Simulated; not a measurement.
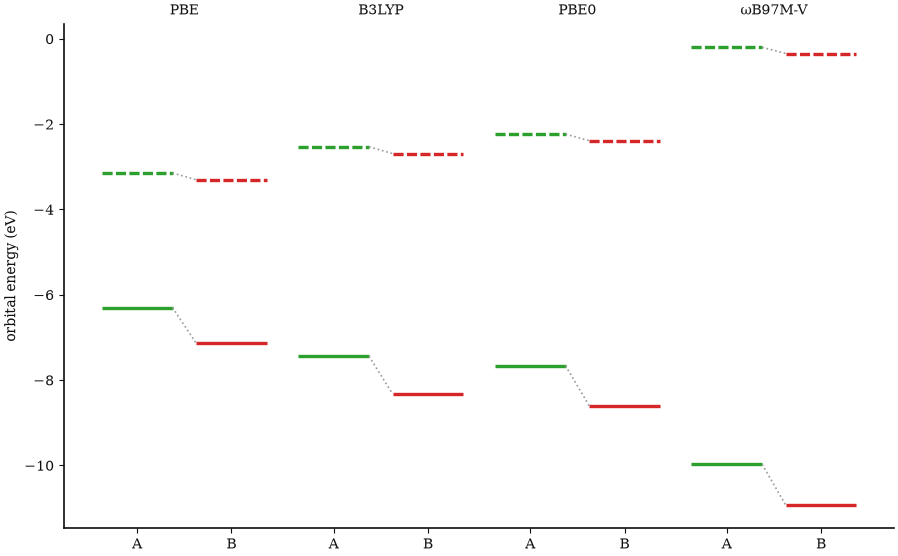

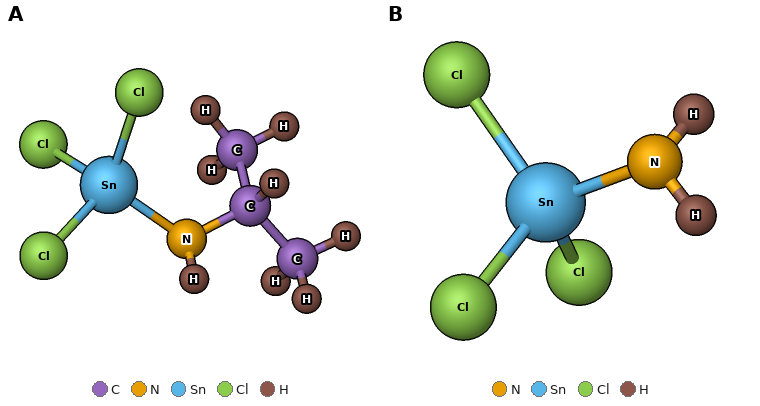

One change: A, C₃H₈Cl₃NSn (SMILES CC(C)[NH][Sn]([Cl])([Cl])[Cl]), becomes B, SnNH₂Cl₃ (SMILES [NH2][Sn]([Cl])([Cl])[Cl]). C₃H₇ on N is replaced by H. HOMO (solid) and LUMO (dashed) computed in def2-TZVPP at PBE0-D4/def2-TZVP geometries, both minima by their frequencies, gas phase.

### What does the change do to HOMO and LUMO?

PBE: the HOMO falls by 0.83 eV, the LUMO falls by 0.16 eV, and the separation goes from 3.16 to 3.83 eV. B3LYP: the HOMO falls by 0.89 eV, the LUMO falls by 0.16 eV, and the separation goes from 4.91 to 5.64 eV. PBE0: the HOMO falls by 0.94 eV, the LUMO falls by 0.15 eV, and the separation goes from 5.43 to 6.21 eV. ωB97M-V: the HOMO falls by 0.96 eV, the LUMO falls by 0.15 eV, and the separation goes from 9.78 to 10.58 eV.

### Do the functionals agree on the effect?

They agree on the direction for both levels; the HOMO shift lies between −0.96 and −0.83 eV and the LUMO shift between −0.16 and −0.15 eV, while the separations themselves differ by up to 6.8 eV between functionals.

Known limits of this run: core potentials past krypton; spin-orbit coupling is left out, and with Sn it can shift these values; one conformer of each flexible molecule.
